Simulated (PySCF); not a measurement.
**Geometry relaxation, with input and output: CH4P (charge −1)**

System: CH4P, charge −1, SMILES [CH2-]P.
Method: PBE0-D3(BJ)/ma-def2-SVP geometry optimisation, gas phase (PySCF 2.14.0).

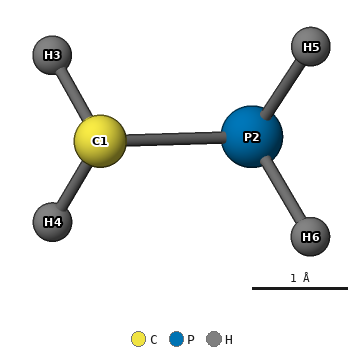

*The input geometry (ball-and-stick view, seen on its broad side; atoms are numbered from 1 in the order of the input).*

**Input**
```
{"job": {"xc": "PBE0", "basis": "ma-def2-SVP", "d3": "d3bj", "grid": 1, "kind": "geom"}, "charge": -1, "multiplicity": 1}
C      1.099740    -0.041365    -0.394504
P     -0.575683     0.027747     0.177418
H      1.640380     0.603593     0.344264
H      1.414302    -1.079016    -0.114756
H     -0.947114     1.270857    -0.383135
H     -1.198780    -0.652140    -0.892673
```

The first line tells a small driver script what to run in PySCF; the rest is the geometry in Å.

Run as:
```bash
OMP_NUM_THREADS=1 python <driver script> task.json out
```

**The program's output**
```
step   0  E = -381.48167153  max force = 0.026675
step   1  E = -381.48571150  max force = 0.005938
step   2  E = -381.48606595  max force = 0.002100
step   3  E = -381.48647905  max force = 0.003986
step   4  E = -381.48863505  max force = 0.040876
step   5  E = -381.49150333  max force = 0.042650
step   6  E = -381.49580033  max force = 0.024040
step   7  E = -381.50086907  max force = 0.011110
step   8  E = -381.50035140  max force = 0.003559
step   9  E = -381.50098696  max force = 0.002132
step  10  E = -381.50124773  max force = 0.005458
step  11  E = -381.50131830  max force = 0.000745
step  12  E = -381.50132245  max force = 0.000423
optimisation converged
```

**Trajectory as extended XYZ (Å, eV, eV/Å), 13 frames, from step=0 to step=12**
```
6
Properties=species:S:1:pos:R:3:forces:R:3 step=0 energy=-10380.64502
C     1.0997   -0.0414   -0.3945    1.3717  -0.2543   0.2831
P    -0.5757    0.0278    0.1774   -0.7634  -0.0420   0.5692
H     1.6404    0.6036    0.3443    0.1650  -0.0654  -0.2008
H     1.4143   -1.0790   -0.1148    0.1870   0.1115  -0.1530
H    -0.9471    1.2709   -0.3831   -0.4140   0.6219  -0.1144
H    -1.1988   -0.6521   -0.8927   -0.5463  -0.3718  -0.3840
6
Properties=species:S:1:pos:R:3:forces:R:3 step=1 energy=-10380.75496
C     1.1517   -0.0073   -0.3522   -0.0406  -0.0732   0.0100
P    -0.5932    0.0460    0.1846   -0.2144   0.3054  -0.2241
H     1.7370    0.4327    0.4816    0.0397   0.0610   0.0839
H     1.4133   -1.0858   -0.3458    0.0671  -0.1006  -0.1134
H    -1.0297    1.3568   -0.3068    0.0185  -0.2597   0.0839
H    -1.2566   -0.6137   -0.9282    0.1297   0.0671   0.1597
6
Properties=species:S:1:pos:R:3:forces:R:3 step=2 energy=-10380.76460
C     1.1512   -0.0097   -0.3460    0.0195  -0.0092   0.1080
P    -0.5969    0.0656    0.1862   -0.0282   0.0536  -0.0464
H     1.7401    0.4246    0.4930    0.0023  -0.0311  -0.0096
H     1.4167   -1.0908   -0.3674   -0.0263   0.0495  -0.0818
H    -1.0462    1.3519   -0.3201    0.0168  -0.0469  -0.0264
H    -1.2423   -0.6130   -0.9125    0.0159  -0.0160   0.0562
6
Properties=species:S:1:pos:R:3:forces:R:3 step=3 energy=-10380.77584
C     1.1509    0.0016   -0.3285    0.0194   0.0209   0.1731
P    -0.6014    0.0919    0.1921    0.2050  -0.0634   0.1359
H     1.7468    0.3965    0.5269   -0.0326  -0.1027  -0.0632
H     1.4107   -1.0771   -0.4209   -0.0529   0.1059  -0.0636
H    -1.0546    1.3444   -0.3604   -0.0723   0.1493  -0.1236
H    -1.2300   -0.6286   -0.8759   -0.0666  -0.1100  -0.0587
6
Properties=species:S:1:pos:R:3:forces:R:3 step=4 energy=-10380.83451
C     1.1528    0.0500   -0.2039   -0.2556   0.2334   0.8860
P    -0.6199    0.2847    0.2042    2.1019  -0.3607   1.2578
H     1.7450    0.1136    0.7453   -0.2054  -0.1516  -0.5033
H     1.4010   -0.8686   -0.7757   -0.1527   0.2822   0.0609
H    -1.0949    1.2564   -0.6557   -0.5332   1.0879  -1.0333
H    -1.1616   -0.7075   -0.5810   -0.9550  -1.0912  -0.6681
6
Properties=species:S:1:pos:R:3:forces:R:3 step=5 energy=-10380.91256
C     1.1566    0.0471   -0.1660   -0.3804   0.1648   0.8123
P    -0.6160    0.3074    0.1883    2.1932  -0.3556   1.2538
H     1.7319    0.0439    0.7949   -0.2479  -0.1247  -0.5414
H     1.4411   -0.7884   -0.8401   -0.1606   0.3006   0.1233
H    -1.0724    1.2376   -0.7244   -0.5206   1.0292  -1.1003
H    -1.2187   -0.7188   -0.5194   -0.8838  -1.0142  -0.5477
6
Properties=species:S:1:pos:R:3:forces:R:3 step=6 energy=-10381.02949
C     1.1370   -0.0350   -0.0414    0.6994  -0.5172  -0.4344
P    -0.5409    0.2422    0.1127   -1.2362   1.1659   0.2750
H     1.6305   -0.2081    0.9167    0.1655  -0.1430   0.1168
H     1.6894   -0.3740   -0.9363   -0.1494   0.0037   0.1162
H    -0.8786    1.1949   -0.9470   -0.0939  -0.2906   0.1642
H    -1.6150   -0.6914   -0.3715    0.6146  -0.2188  -0.2378
6
Properties=species:S:1:pos:R:3:forces:R:3 step=7 energy=-10381.16741
C     1.1415   -0.0017   -0.0631   -0.1953   0.0380   0.2071
P    -0.5765    0.3245    0.1565    0.5713  -0.1564   0.3285
H     1.6748   -0.1804    0.8869   -0.0804  -0.0053  -0.2104
H     1.5817   -0.4846   -0.9518   -0.1202   0.0519   0.0818
H    -0.9761    1.2053   -0.8976   -0.1029   0.1893  -0.3124
H    -1.4228   -0.7345   -0.3977   -0.0725  -0.1174  -0.0945
6
Properties=species:S:1:pos:R:3:forces:R:3 step=8 energy=-10381.15333
C     1.1400    0.0129   -0.0721   -0.0729  -0.1530   0.0729
P    -0.5716    0.2903    0.1786    0.0155   0.0819  -0.1104
H     1.7113   -0.0820    0.8617   -0.0223  -0.1282  -0.0428
H     1.5207   -0.5762   -0.9214    0.0427   0.1378   0.0198
H    -0.9792    1.2395   -0.8441   -0.1461  -0.0477  -0.0689
H    -1.3987   -0.7558   -0.4696    0.1830   0.1092   0.1293
6
Properties=species:S:1:pos:R:3:forces:R:3 step=9 energy=-10381.17062
C     1.1377    0.0060   -0.0629   -0.0607  -0.0754   0.0816
P    -0.5713    0.3051    0.1724    0.1049   0.0122   0.0054
H     1.6963   -0.1319    0.8738   -0.0238  -0.0784  -0.0696
H     1.5425   -0.5232   -0.9397   -0.0019   0.0855   0.0367
H    -0.9731    1.2220   -0.8734   -0.1097   0.0177  -0.1045
H    -1.4096   -0.7494   -0.4369    0.0910   0.0384   0.0503
6
Properties=species:S:1:pos:R:3:forces:R:3 step=10 energy=-10381.17772
C     1.1289   -0.0015   -0.0478    0.1583  -0.0151  -0.0660
P    -0.5619    0.3167    0.1765   -0.2806   0.0730  -0.0437
H     1.6891   -0.1862    0.8737    0.0468  -0.0275   0.0873
H     1.5449   -0.4616   -0.9531    0.0393  -0.0124  -0.0560
H    -0.9747    1.2068   -0.9003    0.0179  -0.0209   0.0428
H    -1.4037   -0.7457   -0.4157    0.0184   0.0028   0.0356
6
Properties=species:S:1:pos:R:3:forces:R:3 step=11 energy=-10381.17964
C     1.1319   -0.0020   -0.0496    0.0383   0.0147   0.0069
P    -0.5673    0.3209    0.1726   -0.0097   0.0077   0.0118
H     1.6853   -0.1959    0.8779   -0.0042  -0.0082  -0.0068
H     1.5560   -0.4554   -0.9570   -0.0139   0.0009   0.0004
H    -0.9745    1.2057   -0.9045    0.0042  -0.0002  -0.0069
H    -1.4089   -0.7446   -0.4061   -0.0147  -0.0149  -0.0055
6
Properties=species:S:1:pos:R:3:forces:R:3 step=12 energy=-10381.17975
C     1.1325   -0.0008   -0.0491    0.0218   0.0193   0.0044
P    -0.5676    0.3210    0.1733   -0.0011   0.0020   0.0074
H     1.6852   -0.1989    0.8778   -0.0027  -0.0102  -0.0071
H     1.5552   -0.4513   -0.9586   -0.0094  -0.0022   0.0041
H    -0.9726    1.2041   -0.9057    0.0003   0.0002  -0.0054
H    -1.4101   -0.7455   -0.4046   -0.0089  -0.0090  -0.0034
```

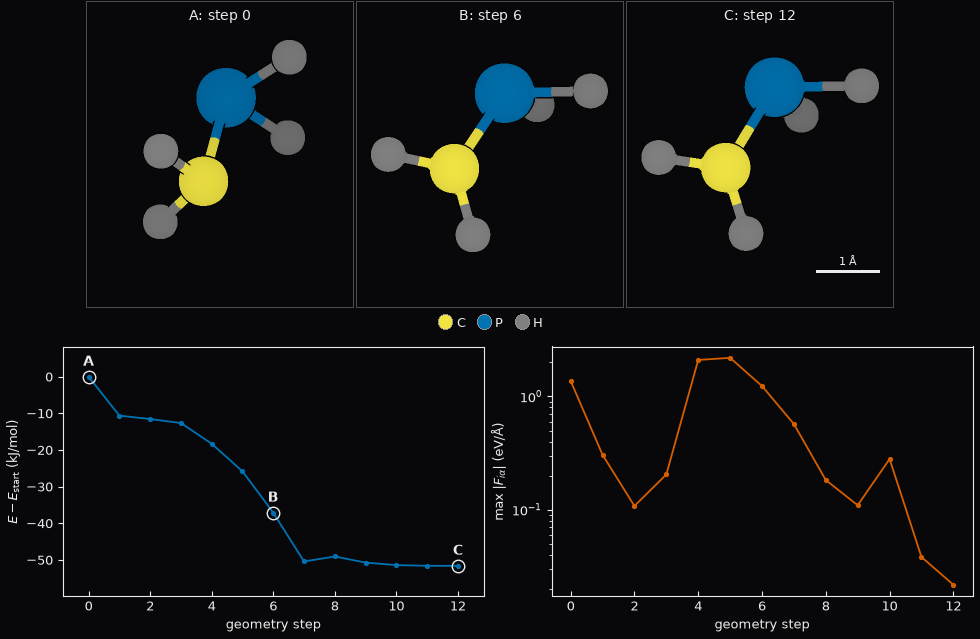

*Frames of the relaxation (ball-and-stick view, seen at a tilt) above the curves, on which the letters mark them (steps are counted from 0).*

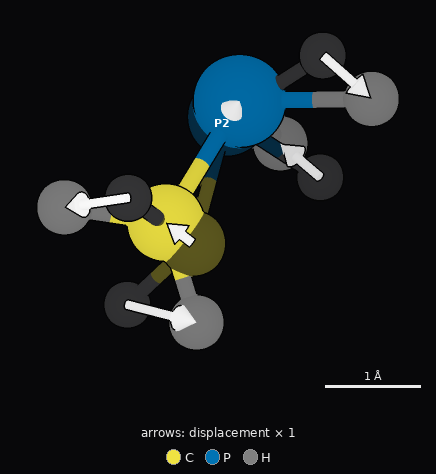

*Start (faint) and end (solid) with the displacements as white arrows, at true length (ball-and-stick view, seen at a tilt). The two geometries are laid on each other by the best rigid fit.*

The atom that moves furthest after the best rigid fit is H4 (0.97 Å). Largest moves by element: H 0.97 Å, C 0.36 Å, P 0.33 Å. Distances before and after: P2–H6 1.413 → 1.477 Å, P2–H5 1.413 → 1.452 Å, C1–P2 1.772 → 1.744 Å, C1–H3 1.120 → 1.097 Å. Among the angles that change: P2–C1–H4 102.8° → 123.8°, C1–P2–H6 98.8° → 111.9°, H3–C1–H4 103.5° → 115.5°. Over 12 geometry steps the energy falls by 51.6 kJ/mol. The largest force component goes from 1.4 to 0.022 eV/Å. (Atoms are counted from 1 in the order of the input.)

**Summary**

- outcome: converged
- total energy: −381.501322 hartree
- point group: C1
- hardware: 1 CPU thread, shared host
- wall time: 14 s
- peak memory: 0.43 GiB

Hardware used: one thread of Arm Neoverse N1. The machine was shared with other jobs.
